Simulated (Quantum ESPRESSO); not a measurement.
# TiClO: parallel and opposed starts

Does TiClO prefer parallel or opposed moments, or none?

Method: LDA with U = 1.8 eV on Ti d (ortho-atomic projectors); plane waves with GBRV 1.5 LDA potentials, no spin-orbit coupling, in Quantum ESPRESSO 7.5.

The database entry behind the starting cell differs from later determinations by our own check (old inner coordinates), so it need not match the best structure at ambient conditions.

## (1) The starting structure

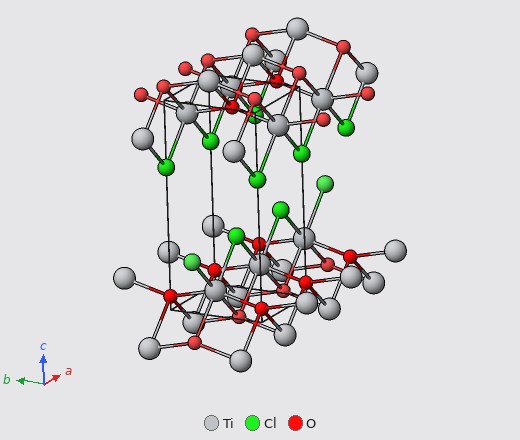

The cell as given, from a free direction (titanium light grey, chlorine green, oxygen red). 2×1×1 cells are drawn. Some periodic images of atoms are drawn too.

As a file:

```cif
data_structure
_symmetry_space_group_name_H-M 'P 1'
_symmetry_Int_Tables_number 1
_cell_length_a 3.3800
_cell_length_b 3.7900
_cell_length_c 8.0300
_cell_angle_alpha 90.000
_cell_angle_beta 90.000
_cell_angle_gamma 90.000
_cell_volume 102.87
loop_
_atom_site_label
_atom_site_type_symbol
_atom_site_fract_x
_atom_site_fract_y
_atom_site_fract_z
_atom_site_occupancy
Ti1 Ti 0.00000 0.50000 0.12200 1
Ti2 Ti 0.50000 0.00000 0.87800 1
Cl3 Cl 0.50000 0.50000 0.32000 1
Cl4 Cl 0.00000 0.00000 0.68000 1
O5 O 0.50000 0.50000 0.93500 1
O6 O 0.00000 0.00000 0.06500 1
```

The cell comes from the Crystallography Open Database.

## (2) Run 1, typed as ferro ++

The signs are those of the starting moments on the seeded atoms, the atoms that are given a moment.

Contents of pw.in:

```
&CONTROL
  calculation = 'scf'
  prefix = 'pwscf'
  outdir = './tmp'
  pseudo_dir = './pseudo'
  disk_io = 'nowf'
  tprnfor = .true.
  tstress = .true.
/
&SYSTEM
  ibrav = 0
  nat = 6
  ntyp = 3
  ecutwfc = 40
  ecutrho = 280
  nbnd = 36
  occupations = 'smearing'
  smearing = 'fd'
  degauss = 0.00999582
  nspin = 2
  starting_magnetization(1) = 0.0833
  starting_magnetization(2) = 0
  starting_magnetization(3) = 0
/
&ELECTRONS
  conv_thr = 1.2d-08
  electron_maxstep = 150
  mixing_beta = 0.3
/
ATOMIC_SPECIES
Ti     47.8670 ti_lda_v1.4.uspp.F.UPF
Cl     35.4500 cl_lda_v1.4.uspp.F.UPF
O      15.9990 o_lda_v1.2.uspp.F.UPF
CELL_PARAMETERS angstrom
   3.3800000000    0.0000000000    0.0000000000
   0.0000000000    3.7900000000    0.0000000000
   0.0000000000    0.0000000000    8.0300000000
ATOMIC_POSITIONS crystal
Ti      0.0000000000    0.5000000000    0.1220000000
Ti      0.5000000000    0.0000000000    0.8780000000
Cl      0.5000000000    0.5000000000    0.3200000000
Cl      0.0000000000    0.0000000000    0.6800000000
O       0.5000000000    0.5000000000    0.9350000000
O       0.0000000000    0.0000000000    0.0650000000
K_POINTS automatic
6 6 6 0 0 0
HUBBARD {ortho-atomic}
U Ti-3d 1.8000
```

Started as:

```sh
> OMP_NUM_THREADS=1 mpirun -n 2 pw.x -nk 2 -in pw.in > pw.out
```

The log of the run:

```text
Program PWSCF v.7.5 starts

     Message from routine setup:
     using ibrav=0 with symmetry is DISCOURAGED, use correct ibrav instead

     K-points division:     npool     =       2
     Subspace diagonalization in iterative solution of the eigenvalue problem:

     G-vector sticks info
     --------------------
     sticks:   dense  smooth     PW     G-vecs:    dense   smooth      PW
     Sum        1013     589    177                54829    23761    4033

     Using Slab Decomposition

     bravais-lattice index     =            0
     lattice parameter (alat)  =       6.3873  a.u.
     unit-cell volume          =     694.1735 (a.u.)^3
     number of atoms/cell      =            6
     number of atomic types    =            3
     number of electrons       =        50.00
     number of Kohn-Sham states=           36
     kinetic-energy cutoff     =      40.0000  Ry
     charge density cutoff     =     280.0000  Ry
     scf convergence threshold =      1.2E-08
     mixing beta               =       0.3000
     number of iterations used =            8  plain     mixing
     Exchange-correlation= SLA  PZ   NOGX NOGC
                           (   1   1   0   0   0   0   0)
     Hubbard projectors: ortho-atomic
     Hubbard parameters of DFT+U (Dudarev formulation) in eV:
     U(Ti-3d) =  1.8000

     Internal variables: lda_plus_u =T, lda_plus_u_kind = 0

     Internal variables: orbital_resolved =F, hub_pot_fix =F, apply_U = F

     celldm(1)=   6.387274  celldm(2)=   0.000000  celldm(3)=   0.000000
     celldm(4)=   0.000000  celldm(5)=   0.000000  celldm(6)=   0.000000

     crystal axes: (cart. coord. in units of alat)
               a(1) = (   1.000000   0.000000   0.000000 )
               a(2) = (   0.000000   1.121302   0.000000 )
               a(3) = (   0.000000   0.000000   2.375740 )

     reciprocal axes: (cart. coord. in units 2 pi/alat)
               b(1) = (  1.000000  0.000000  0.000000 )
               b(2) = (  0.000000  0.891821  0.000000 )
               b(3) = (  0.000000  0.000000  0.420922 )

     PseudoPot. # 1 for Ti read from file:
     ti_lda_v1.4.uspp.F.UPF
     Pseudo is Ultrasoft + core correction, Zval = 12.0
     Generated by new atomic code, or converted to UPF format
     Using radial grid of  851 points,  6 beta functions with:
                l(1) =   0
                l(2) =   0
                l(3) =   1
                l(4) =   1
                l(5) =   2
                l(6) =   2
     Q(r) pseudized with  6 coefficients,  rinner =    1.000   1.000   1.000
                                                       1.000   1.000

     PseudoPot. # 2 for Cl read from file:
     cl_lda_v1.4.uspp.F.UPF
     Pseudo is Ultrasoft + core correction, Zval =  7.0
     Generated by new atomic code, or converted to UPF format
     Using radial grid of  909 points,  6 beta functions with:
                l(1) =   0
                l(2) =   0
                l(3) =   1
                l(4) =   1
                l(5) =   2
                l(6) =   2
     Q(r) pseudized with  8 coefficients,  rinner =    1.300   1.300   1.300
                                                       1.300   1.300

     PseudoPot. # 3 for O  read from file:
     o_lda_v1.2.uspp.F.UPF
     Pseudo is Ultrasoft + core correction, Zval =  6.0
     Generated by new atomic code, or converted to UPF format
     Using radial grid of  737 points,  5 beta functions with:
                l(1) =   0
                l(2) =   0
                l(3) =   1
                l(4) =   1
                l(5) =   2
     Q(r) pseudized with  8 coefficients,  rinner =    0.900   0.900   0.900
                                                       0.900   0.900

     atomic species   valence    mass     pseudopotential
     Ti               12.00    47.86700     Ti( 1.00)
     Cl                7.00    35.45000     Cl( 1.00)
     O                 6.00    15.99900     O ( 1.00)

     Starting magnetic structure
     atomic species   magnetization
     Ti              0.083
     Cl              0.000
     O               0.000

      8 Sym. Ops., with inversion, found ( 4 have fractional translation)

   Cartesian axes

     site n.     atom                  positions (alat units)
         1        Ti     tau(   1) = (   0.0000000   0.5606509   0.2898402  )
         2        Ti     tau(   2) = (   0.5000000   0.0000000   2.0858994  )
         3        Cl     tau(   3) = (   0.5000000   0.5606509   0.7602367  )
         4        Cl     tau(   4) = (   0.0000000   0.0000000   1.6155030  )
         5        O      tau(   5) = (   0.5000000   0.5606509   2.2213166  )
         6        O      tau(   6) = (   0.0000000   0.0000000   0.1544231  )

     number of k points=    64  Fermi-Dirac smearing, width (Ry)=  0.0100
                       cart. coord. in units 2pi/alat
        k(    1) = (   0.0000000   0.0000000   0.0000000), wk =   0.0046296
        k(    2) = (   0.0000000   0.0000000   0.0701536), wk =   0.0092593
        k(    3) = (   0.0000000   0.0000000   0.1403072), wk =   0.0092593
        k(    4) = (   0.0000000   0.0000000  -0.2104608), wk =   0.0046296
        k(    5) = (   0.0000000   0.1486368   0.0000000), wk =   0.0092593
        [... 59 further k-points ...]

     Dense  grid:    54829 G-vectors     FFT dimensions: (  36,  40,  81)

     Smooth grid:    23761 G-vectors     FFT dimensions: (  30,  30,  64)

     Check: negative core charge=   -0.000004
     Generating pointlists ...
     new r_m :   0.2379 (alat units)  1.5197 (a.u.) for type    1
     new r_m :   0.2832 (alat units)  1.8087 (a.u.) for type    2
     new r_m :   0.2379 (alat units)  1.5197 (a.u.) for type    3

     Initial potential from superposition of free atoms

     starting charge      47.9999, renormalised to      50.0000

     negative rho (up, down):  1.623E-02 1.611E-02

     STARTING HUBBARD OCCUPATIONS:

     =================== HUBBARD OCCUPATIONS ===================
     ------------------------ ATOM    1 ------------------------
     Tr[ns(  1)] (up, down, total) =   1.00000  0.00000  1.00000
     Atomic magnetic moment for atom   1 =   1.00000
     [... lines left out ...]
     ------------------------ ATOM    2 ------------------------
     Tr[ns(  2)] (up, down, total) =   1.00000  0.00000  1.00000
     Atomic magnetic moment for atom   2 =   1.00000
     [... lines left out ...]
     Number of occupied Hubbard levels =    2.0000

     Atomic wfc used for Hubbard projectors are orthogonalized

     Starting wfcs are   36 randomized atomic wfcs

     Self-consistent Calculation

     iteration #  1     ecut=    40.00 Ry     beta= 0.30
     Davidson diagonalization with overlap
     ethr =  1.00E-02,  avg # of iterations =  5.7

     =================== HUBBARD OCCUPATIONS ===================
     ------------------------ ATOM    1 ------------------------
     Tr[ns(  1)] (up, down, total) =   1.56918  0.64119  2.21037
     Atomic magnetic moment for atom   1 =   0.92799
     [... lines left out ...]
     ------------------------ ATOM    2 ------------------------
     Tr[ns(  2)] (up, down, total) =   1.56918  0.64119  2.21037
     Atomic magnetic moment for atom   2 =   0.92799
     [... lines left out ...]
     Number of occupied Hubbard levels =    4.4207

     negative rho (up, down):  1.550E-02 1.574E-02

     total energy              =    -369.88180703 Ry
     estimated scf accuracy    <       1.09525467 Ry

     total magnetization       =     1.84 Bohr mag/cell
     absolute magnetization    =     1.96 Bohr mag/cell

     iteration #  2     ecut=    40.00 Ry     beta= 0.30
     Davidson diagonalization with overlap
     ethr =  2.19E-03,  avg # of iterations =  2.7

     negative rho (up, down):  1.530E-02 1.573E-02

     total energy              =    -370.14074595 Ry
     estimated scf accuracy    <       0.15059402 Ry

     total magnetization       =     1.82 Bohr mag/cell
     absolute magnetization    =     1.92 Bohr mag/cell

     iteration #  3     ecut=    40.00 Ry     beta= 0.30
     Davidson diagonalization with overlap
     ethr =  3.01E-04,  avg # of iterations =  2.3

     negative rho (up, down):  1.479E-02 1.564E-02

     total energy              =    -370.15376371 Ry
     estimated scf accuracy    <       0.03052503 Ry

     total magnetization       =     1.93 Bohr mag/cell
     absolute magnetization    =     2.02 Bohr mag/cell

     [... further iterations left out ...]

     iteration # 13     ecut=    40.00 Ry     beta= 0.30
     Davidson diagonalization with overlap
     ethr =  6.81E-09,  avg # of iterations =  2.0

     negative rho (up, down):  1.426E-02 1.550E-02

     total energy              =    -370.17269994 Ry
     estimated scf accuracy    <       0.00000126 Ry

     total magnetization       =     2.00 Bohr mag/cell
     absolute magnetization    =     2.11 Bohr mag/cell

     iteration # 14     ecut=    40.00 Ry     beta= 0.30
     Davidson diagonalization with overlap
     ethr =  2.51E-09,  avg # of iterations =  1.1

     negative rho (up, down):  1.426E-02 1.550E-02

     total energy              =    -370.17270018 Ry
     estimated scf accuracy    <       0.00000017 Ry

     total magnetization       =     2.00 Bohr mag/cell
     absolute magnetization    =     2.11 Bohr mag/cell

     iteration # 15     ecut=    40.00 Ry     beta= 0.30
     Davidson diagonalization with overlap
     ethr =  3.40E-10,  avg # of iterations =  4.0

     negative rho (up, down):  1.426E-02 1.550E-02

     total energy              =    -370.17270026 Ry
     estimated scf accuracy    <       0.00000004 Ry

     total magnetization       =     2.00 Bohr mag/cell
     absolute magnetization    =     2.11 Bohr mag/cell

     iteration # 16     ecut=    40.00 Ry     beta= 0.30
     Davidson diagonalization with overlap
     ethr =  7.68E-11,  avg # of iterations =  1.8

     negative rho (up, down):  1.425E-02 1.550E-02

     Magnetic moment per site  (integrated on atomic sphere of radius R)
     atom   1 (R=0.238)  charge=  8.5944  magn=  0.6687
     atom   2 (R=0.238)  charge=  8.5944  magn=  0.6687
     atom   3 (R=0.283)  charge=  5.0518  magn=  0.0082
     atom   4 (R=0.283)  charge=  5.0518  magn=  0.0082
     atom   5 (R=0.238)  charge=  5.3946  magn= -0.0128
     atom   6 (R=0.238)  charge=  5.3946  magn= -0.0128

     End of self-consistent calculation

     =================== HUBBARD OCCUPATIONS ===================
     ------------------------ ATOM    1 ------------------------
     Tr[ns(  1)] (up, down, total) =   1.60377  0.61525  2.21902
     Atomic magnetic moment for atom   1 =   0.98852
     [... lines left out ...]
     ------------------------ ATOM    2 ------------------------
     Tr[ns(  2)] (up, down, total) =   1.60377  0.61525  2.21902
     Atomic magnetic moment for atom   2 =   0.98852
     [... lines left out ...]
     Number of occupied Hubbard levels =    4.4380

     Number of k-points >= 100: set verbosity='high' to print the bands.

     the Fermi energy is     7.7004 ev

!    total energy              =    -370.17270028 Ry
     estimated scf accuracy    <          2.3E-09 Ry
     smearing contrib. (-TS)   =      -0.00358728 Ry
     internal energy E=F+TS    =    -370.16911299 Ry

     The total energy is F=E-TS. E is the sum of the following terms:
     one-electron contribution =    -303.72501744 Ry
     hartree contribution      =     168.95510741 Ry
     xc contribution           =     -69.06735505 Ry
     ewald contribution        =    -166.48226139 Ry
     Hubbard energy            =       0.15041347 Ry

     total magnetization       =     2.00 Bohr mag/cell
     absolute magnetization    =     2.11 Bohr mag/cell

     convergence has been achieved in  16 iterations

     negative rho (up, down):  1.425E-02 1.550E-02

     Forces acting on atoms (cartesian axes, Ry/au):

     atom    1 type  1   force =     0.00000000    0.00000000   -0.05381996
     atom    2 type  1   force =     0.00000000    0.00000000    0.05381996
     atom    3 type  2   force =     0.00000000    0.00000000    0.03087086
     atom    4 type  2   force =     0.00000000    0.00000000   -0.03087086
     atom    5 type  3   force =     0.00000000    0.00000000    0.02362782
     atom    6 type  3   force =     0.00000000    0.00000000   -0.02362782

     Total force =     0.093892     Total SCF correction =     0.000118

     Computing stress (Cartesian axis) and pressure

     negative rho (up, down):  1.425E-02 1.550E-02
          total   stress  (Ry/bohr**3)                   (kbar)     P=       -7.69
   0.00010949   0.00000000   0.00000000           16.11        0.00        0.00
   0.00000000  -0.00027581   0.00000000            0.00      -40.57        0.00
   0.00000000   0.00000000   0.00000950            0.00        0.00        1.40

=------------------------------------------------------------------------------=
   JOB DONE.
=------------------------------------------------------------------------------=
```

Run time: 3.1 min. Hardware: 2 MPI ranks of Arm Neoverse V2, shared host; peak memory 0.6 GiB; 6.2 min of CPU time.

Spin moment in the atom's sphere by atom:

```csv
atom,spin moment in the atom's sphere (μB)
Ti1,0.669
Ti2,0.669
Cl3,0.008
Cl4,0.008
O5,-0.013
O6,-0.013
```

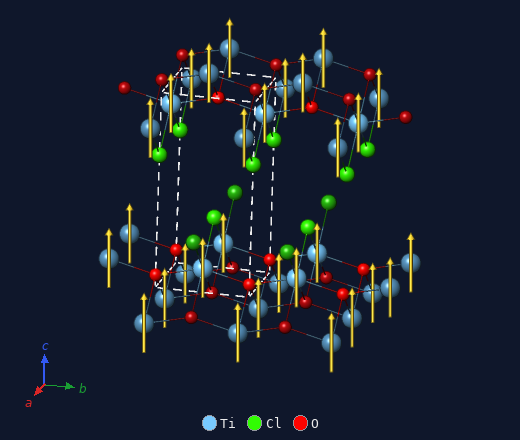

Spin moment in the atom's sphere as arrows, the longest 0.669 μB. Up and down stand for the sign. Arrows give size and sign along the axis of quantisation, drawn up and down the page. 1×2×1 cells are drawn. Some periodic images of atoms are drawn too.

This step gave:

```
smearing term TS       : 0.04881 eV
pressure               : -0.7689 GPa
magnetization          : 1.997 μB
absolute magnetization : 2.112 μB
final state            : ferromagnetic
```

[end of part 1 of 2]

[Logs and program files are shortened in this print: banners, set-up blocks, solver, clock and traceback lines can be left out without a mark of their own.]

[Logs are printed without paths, hosts, clocks, repeated set-up lines and the standing remarks that a program may print on its own settings, such as how far it seeks lower states.]

[Hosts, paths, dates, database ids (printed as entryN), source tags and the programs' standing remarks are cut or masked in the printed files.]

[Where a cell is said to come from a database of computed structures, the database is the Materials Project.]
